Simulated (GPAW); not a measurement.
# N K ELNES/XANES of rock-salt (TiN)₁₋ₓ(TaN)ₓ at x = 1 from DFT, part 2 of 2

What does the N K edge look like in rock-salt (TiN)₁₋ₓ(TaN)ₓ at x = 1?

GPAW 26.7.0; X-ray absorption from dipole matrix elements to empty bands, plane-wave PAW PBE.

So far. Step 2 (Ground state of the crystal): The mesh shows no gap, so the system is treated as a metal and the core electron is put at the Fermi level (neutral cell).

## (4) Spectrum with XCH, N atom 2

The holes are 6.1 Å apart. In GPAW the data set carries the hole's charge, so charge=0 means a charged cell and charge=-1 a neutral one. The excited electron is kept in the cell, where it fills the lowest empty states and screens the hole. After the field has converged, empty bands are computed with the density fixed and the dipole matrix elements are summed.

The absorber has 6 Ta at 2.17 Å (octahedral).

Contents of xas.py:

```python
import numpy as np
from ase import Atoms
from ase.parallel import parprint, paropen
from gpaw import GPAW, PW, FermiDirac, Mixer, MixerDif, setup_paths
from gpaw.test import gen
setup_paths.insert(0, '.')
gen('N', name='fch1s', xcname='PBE', corehole=(1, 0, 1), write_xml=True)
from gpaw.mpi import world
world.barrier()

atoms = Atoms('TaNTaNTaNTaNTaNTaNTaNTaN',
    cell=[[0, 4.34, 4.34],
     [4.34, 0, 4.34],
     [4.34, 4.34, 0]],
    scaled_positions=[[0, 0, 0],
     [0.75, 0.25, 0.25],
     [0, 0, 0.5],
     [0.75, 0.25, 0.75],
     [0, 0.5, 0],
     [0.75, 0.75, 0.25],
     [0, 0.5, 0.5],
     [0.75, 0.75, 0.75],
     [0.5, 0, 0],
     [0.25, 0.25, 0.25],
     [0.5, 0, 0.5],
     [0.25, 0.25, 0.75],
     [0.5, 0.5, 0],
     [0.25, 0.75, 0.25],
     [0.5, 0.5, 0.5],
     [0.25, 0.75, 0.75]],
    pbc=True)
atoms.calc = calc = GPAW(legacy_gpaw=True, mode=PW(500, force_complex_dtype=True), xc='PBE', setups={1: 'fch1s'},
    kpts={'size': (5, 5, 5), 'gamma': True}, occupations=FermiDirac(0.1),
    charge=-1, mixer=Mixer(0.1, 5, 50), maxiter=150,
    convergence={'density': 0.0001, 'eigenstates': 1e-6}, txt='scf.txt')
energy = atoms.get_potential_energy() + calc.get_reference_energy()
ef = calc.get_fermi_level()
out = dict(energy=energy, fermi=ef, forces=atoms.get_forces().tolist())
parprint(f'all-electron energy {energy:.4f} eV, Fermi level {ef:.4f} eV')
ev = np.array([[calc.get_eigenvalues(k, s) for k in range(len(calc.get_ibz_k_points()))] for s in range(calc.get_number_of_spins())])
out['homo'], out['lumo'], out['counts'] = ev[ev < ef].max(), ev[ev > ef].min(), sorted(set((ev < ef).sum((0, 2)).tolist()))
out['filled'] = (ev[:, 0] < ef).sum(1).tolist()

from ase.units import Ha
from gpaw.xas import dipole_matrix_elements
nb = int(calc.get_number_of_electrons() / 2) + 126
top, nb = nb, nb + 8 + nb // 12
nscf = calc.fixed_density(kpts={'size': (6, 6, 6), 'gamma': True}, nbands=nb,
    convergence={'bands': top, 'eigenstates': 5e-3}, maxiter=60, txt='nscf.txt')
cell = atoms.cell.array
ops = [cell.T @ U.T @ np.linalg.inv(cell.T) for U in nscf.wfs.kd.symmetry.op_scc]
E = np.arange(-6, 30, 0.1)
fwhm = np.interp(E, [4, 25], [0.9, 3.5])
Y, X, zero, highest = 0, 0, 1e9, 1e9
for spin in range(nscf.get_number_of_spins()):
    wfs = nscf.wfs
    mine = wfs.bd.get_slice()  # this rank's bands
    A = dipole_matrix_elements(wfs.setups[1])
    eps = np.zeros((wfs.kd.nibzkpts, nb))
    d = np.zeros((3, A.shape[1], wfs.kd.nibzkpts, nb), complex)
    for kpt in wfs.kpt_u:
        if kpt.s == spin and 1 in kpt.P_ani:
            eps[kpt.k, mine] = kpt.eps_n * Ha
            d[:, :, kpt.k, mine] = (kpt.weight * wfs.nspins / 2) ** 0.5 * np.inner(A, kpt.P_ani[1])
    world.sum(eps)
    world.sum(d)
    T = np.einsum('amkn,bmkn->abkn', d, d.conj()).real
    T = sum(np.einsum('ai,ijkn,bj->abkn', R, T, R) for R in ops) / len(ops)
    empty = eps > ef
    zero, highest = min(zero, eps[empty].min()), min(highest, eps[:, top - 1].min())
    lines = [(eps, T, empty)] if spin == 0 else lines + [(eps, T, empty)]
for eps, T, empty in lines:
    f = np.einsum('aakn->akn', T).reshape(3, -1)
    x = eps.ravel() - zero
    w = np.interp(x, E, fwhm) / 2.35482
    g = np.exp(-0.5 * ((E[:, None] - x) / w) ** 2) / (w * (2 * np.pi) ** 0.5)
    Y = Y + (f * empty.ravel()) @ g.T
    X = X + (f * ~empty.ravel()) @ g.T
out.update(E=E.round(2).tolist(), xas=Y.tolist(), xes=X.tolist(), zero=zero, valid=highest - zero, nk=len(eps), nb=nb)
for i in range(0, len(E), 10):
    parprint(f'{E[i]:7.2f}', *(f'{v:10.3e}' for v in Y[:, i]))
import json
with paropen('out.json', 'w') as f:
    json.dump(out, f)
```

Started as:

```console
> OMP_NUM_THREADS=1 mpirun -n 4 gpaw python xas.py
```

Numbers of over 12 decimals in the logs are rounded to 6 here.

Log:

```text
Input parameters:
  charge: -1
  convergence: {density: 0.0001,
                eigenstates: 1e-06}
  kpts: {gamma: True,
         size: (5, 5, 5)}
  maxiter: 150
  mixer: {backend: pulay,
          beta: 0.1,
          method: separate,
          nmaxold: 5,
          weight: 50}
  mode: {ecut: 500.0,
         force_complex_dtype: True,
         name: pw}
  occupations: {fixmagmom: False,
                name: fermi-dirac,
                width: 0.1}
  setups: {1: fch1s}
  xc: PBE

Initialize ...

[... PAW data sets ...]

Reference energy: -3404813.044623  # eV

Spin-paired calculation

[... convergence settings ...]
Symmetries present (total): 8
  [... symmetry matrices ...]

125 k-points: 5 x 5 x 5 Monkhorst-Pack grid
18 k-points in the irreducible part of the Brillouin zone
       k-points in crystal coordinates                weights
   0:     0.00000000    0.00000000    0.00000000          1/125
   1:     0.00000000    0.20000000    0.20000000          2/125
   2:     0.00000000    0.40000000    0.40000000          2/125
   3:     0.20000000   -0.40000000   -0.40000000          4/125
   4:     0.20000000    0.20000000    0.00000000          4/125
   5:     0.20000000    0.20000000    0.20000000          8/125
   6:     0.20000000    0.40000000   -0.40000000          8/125
   7:     0.20000000    0.40000000    0.20000000          8/125
   8:     0.20000000    0.40000000    0.40000000          8/125
   9:     0.40000000   -0.20000000   -0.40000000          8/125
          ...
  17:     0.40000000    0.40000000    0.40000000          8/125

Wave functions: Plane wave expansion
  Cutoff energy: 500.000 eV
  Number of coefficients (min, max): 4111, 4161
  Pulay-stress correction: 0.000000 eV/Ang^3 (de/decut=0.000000)
  Using FFTW library
  Wavefunction extrapolation:
    Improved wavefunction reuse through dual PAW basis

Occupation numbers: Fermi-Dirac:
  width: 0.1000  # eV

Eigensolver
   Davidson(niter=2)

Densities:
  Coarse grid: 32*32*32 grid
  Fine grid: 64*64*64 grid
  Total Charge: 0.000000

Density mixing:
  Method: separate
  Backend: pulay
  Linear mixing parameter: 0.1
  old densities: 5
  Width of damping distribution: 1.1
  Damping of long wavelength oscillations: 50

[... Hamiltonian set-up ...]
Number of atoms: 16
Number of atomic orbitals: 136
Number of bands in calculation: 91
Number of valence electrons: 145
Bands to converge: occupied

... initialized

Initializing position-dependent things.

Density initialized from atomic densities
Creating initial wave functions:
  91 bands from LCAO basis set

                           N
                    N
                      N

               N    Ta    N
              Ta   N
               Ta   N
        Ta    N    Ta

            Ta
              Ta
       Ta

Atomic positions and initial magnetic moments

Positions:
   0 Ta     0.000000    0.000000    0.000000    ( 0.0000,  0.0000,  0.0000)
   1 N      2.170000    4.340000    4.340000    ( 0.0000,  0.0000,  0.0000)
   2 Ta     2.170000    2.170000    0.000000    ( 0.0000,  0.0000,  0.0000)
   3 N      4.340000    6.510000    4.340000    ( 0.0000,  0.0000,  0.0000)
   4 Ta     2.170000    0.000000    2.170000    ( 0.0000,  0.0000,  0.0000)
   5 N      4.340000    4.340000    6.510000    ( 0.0000,  0.0000,  0.0000)
   6 Ta     4.340000    2.170000    2.170000    ( 0.0000,  0.0000,  0.0000)
[...]
13 N      4.340000    2.170000    4.340000    ( 0.0000,  0.0000,  0.0000)
  14 Ta     4.340000    4.340000    4.340000    ( 0.0000,  0.0000,  0.0000)
  15 N      6.510000    4.340000    4.340000    ( 0.0000,  0.0000,  0.0000)

Unit cell:
           periodic     x           y           z      points  spacing
  1. axis:    yes    0.000000    4.340000    4.340000    32     0.1566
  2. axis:    yes    4.340000    0.000000    4.340000    32     0.1566
  3. axis:    yes    4.340000    4.340000    0.000000    32     0.1566

  Lengths:   6.137687   6.137687   6.137687
  Angles:   60.000000  60.000000  60.000000

Effective grid spacing dv^(1/3) = 0.1709

iter:   1  -187.340601
iter:   2  -176.838682   -0.53  -1.02
iter:   3  -168.038737   -0.10  -1.14
iter:   4  -168.152702   -0.90  -1.47
iter:   5  -168.247348   -1.56  -1.56
iter:   6  -168.372949   -1.29  -1.66
iter:   7  -168.268900   -2.21  -2.32
iter:   8  -168.267683   -3.02  -2.40
iter:   9  -168.252007c  -2.63  -2.48
iter:  10  -168.250701c  -3.80  -2.92
iter:  11  -168.250170c  -3.61  -2.98
iter:  12  -168.249369c  -4.51  -3.25
iter:  13  -168.249309c  -4.55  -3.58
iter:  14  -168.249371c  -5.09  -3.58
iter:  15  -168.249305c  -5.60  -3.84
iter:  16  -168.249319c  -5.85  -3.93
iter:  17  -168.249328c  -6.09c -4.52c

Converged after 17 iterations.

Dipole moment: (-0.202247, 0.000000, 0.000000) |e|*Ang

Energy contributions relative to reference atoms: (reference = -3404813.044623)

Kinetic:       +199.564817
Potential:     -188.259864
External:        +0.000000
XC:            -177.707713
Entropy (-ST):   -0.186260
Local:           -1.753437
SIC:             +0.000000
--------------------------
Free energy:   -168.342458
Extrapolated:  -168.249328

Showing only first 2 kpts
 Kpt  Band  Eigenvalues  Occupancy
  0    70     16.37167    1.22107
  0    71     16.37167    1.22107
  0    72     17.66133    0.00001
  0    73     17.98647    0.00000

  1    70     16.54460    0.43520
  1    71     16.74574    0.07175
  1    72     17.24025    0.00053
[...]
Fermi level: 16.41663

No gap
No difference between direct/indirect transitions

Forces in eV/Ang:
  0 Ta   -0.97563    0.00000    0.00000
  1 N    -0.00000    0.00000    0.00000
  2 Ta   -0.00000    0.97563    0.00000
  3 N     0.00000   -0.00000    0.00000
  4 Ta   -0.00000    0.00000    0.97563
  5 N     0.00000    0.00000   -0.00000
  6 Ta    0.00000   -0.00000   -0.00000
[...]
13 N     0.00000    0.00000    0.00000
 14 Ta    0.97563    0.00000    0.00000
 15 N     0.00000    0.00000    0.00000
Scalar-relativistic atomic PBE calculation for N (Nitrogen, Z=7)
Core hole in 1s state (1s occupation: 1.0)
300 radial gridpoints.
|------------------------------------------------|
|------------------------------------------------|
[... the atom generator's iteration count ...]

Energy contributions:
-------------------------
Kinetic:      +38.893141
XC:            -4.740592
Potential:    -73.160590
-------------------------
Total:        -39.008042

state      eigenvalue         ekin         rmax
-----------------------------------------------
1s^1.0 :   -16.784323    23.680985        0.144
2s^2.0 :    -1.344151     3.188451        0.910
2p^3.0 :    -0.921356     2.945085        0.787
-----------------------------------------------
(units: Bohr and Hartree)

Generating PAW setup
Kinetic energy of the core from tauc = 23.696066
Cutoffs:
rc(s)=1.140
rc(p)=1.000
rc(d)=1.090
rc(vbar)=1.120
rc(comp)=1.090
rc(nct)=1.140

Kinetic energy of the core states: 23.680985
Charge: 1.0
Core electrons: 1.0
Valence electrons: 5.0
Pseudo-core charge: 0.003697
Shape function alpha=8.417
Pseudo-electron charge 4.916039
state    eigenvalue         norm
--------------------------------
2s(2) :    -1.344151     1.101188
*s    :    -0.344151
2p(3) :    -0.921356     0.903322
*p    :     0.078644
*d    :     0.000000
--------------------------------

Diagonalizing with gridspacing h=0.050

state   all-electron     PAW
-------------------------------
2s:      -1.344151    -1.345632
2p:      -0.921356    -0.925433
*d:                   -0.065555
*f:                   -0.013847
-------------------------------
all-electron energy -3404981.2940 eV, Fermi level 16.4166 eV
[...]
27.00  1.519e-04  1.519e-04  1.519e-04
  28.00  1.755e-04  1.755e-04  1.755e-04
  29.00  1.681e-04  1.681e-04  1.681e-04
```

Elapsed: 1.9 min, on 4 MPI ranks of AMD EPYC 9R14 (Zen 4), shared host; peak memory 0.57 GiB; 7.5 min of CPU time.

The N K spectrum, N atom 2, excited-electron core hole (neutral cell) (energy from the lowest empty level; intensity scaled to a mean of 1 over the first 20 eV):

| E (eV) | intensity |
| --- | --- |
| -2.0 | 0.00 |
| -0.5 | 0.06 |
| 1.0 | 2.03 |
| 2.5 | 1.24 |
| 4.0 | 1.28 |
| 5.5 | 1.60 |
| 7.0 | 1.97 |
| 8.5 | 1.31 |
| 10.0 | 1.18 |
| 11.5 | 0.67 |
| 13.0 | 0.44 |
| 14.5 | 0.49 |
| 16.0 | 0.49 |
| 17.5 | 0.18 |
| 19.0 | 0.20 |
| 20.5 | 0.39 |
| 22.0 | 0.46 |
| 23.5 | 0.65 |
| 25.0 | 0.88 |
| 26.5 | 1.18 |
| 28.0 | 1.52 |
| 29.5 | 1.31 |

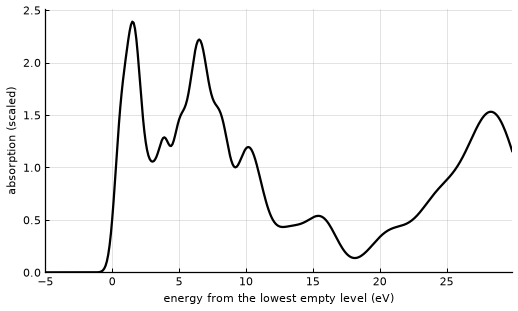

The N K edge, N atom 2, excited-electron core hole (neutral cell): main maxima at 1.5, 3.9 and 6.5 eV.

Main maxima below 24 eV (height): 1.5 eV (2.39), 3.9 eV (1.29), 6.5 eV (2.22), 10.2 eV (1.19) and 15.4 eV (0.54). A K edge sees empty p states; the first features are N p mixed into the empty d states of the Ta neighbours, and the broad ones above probably into the cations' higher empty bands.

The total-energy difference is 406.68 eV. One term is added: -7.82 eV, since the hole is spin-paired here and a spin-polarised one costs that much less in the free atom (computed apart). The photon energy is then 398.86 eV. The functional leaves an error of a few eV in such absolute values.

## (5) What came out

```
absorber and edge                               : N K, atom 2 of the ground-state input (counted from 1)
surroundings                                    : 6 Ta at 2.17 Å (octahedral)
highest intensity below 16 eV                   : 1.5 eV above the zero, height 2.39
photon energy of the zero, with the added terms : 398.9 eV (raw 406.7 eV; uncertain by a few eV)
```

What this shows: The N K edge of atom 2, with 6 Ta at 2.17 Å (octahedral), has its highest intensity of the first 16 eV at 1.5 eV above the zero, near 400 eV in photon energy (uncertain by a few eV), 2.4 times the mean level of the first 20 eV (Gaussian full width 0.9 eV up to 4 eV, rising linearly to 3.5 eV at 25 eV). The holes are only 6.1 Å apart, so the shape is probably not converged with cell size; no larger cell was run here.

[Banner, clock and machine lines of the logs are left out without a mark of their own.]

[Logs are printed without paths, hosts, clocks, repeated set-up lines and the standing remarks that a program may print on its own settings, such as how far it seeks lower states.]

[Hosts, paths, dates, database ids (printed as entryN), source tags and the programs' standing remarks are cut or masked in the printed files.]

[Lists of maxima count a maximum above −3 eV only where it reaches 4 % of the highest in the window and stands out from its surroundings by 2 % of it (1.5 % where it reaches 55 %); shoulders and weaker maxima are passed over, and of the rest the first, up to two pre-edge ones and the few strongest are named.]
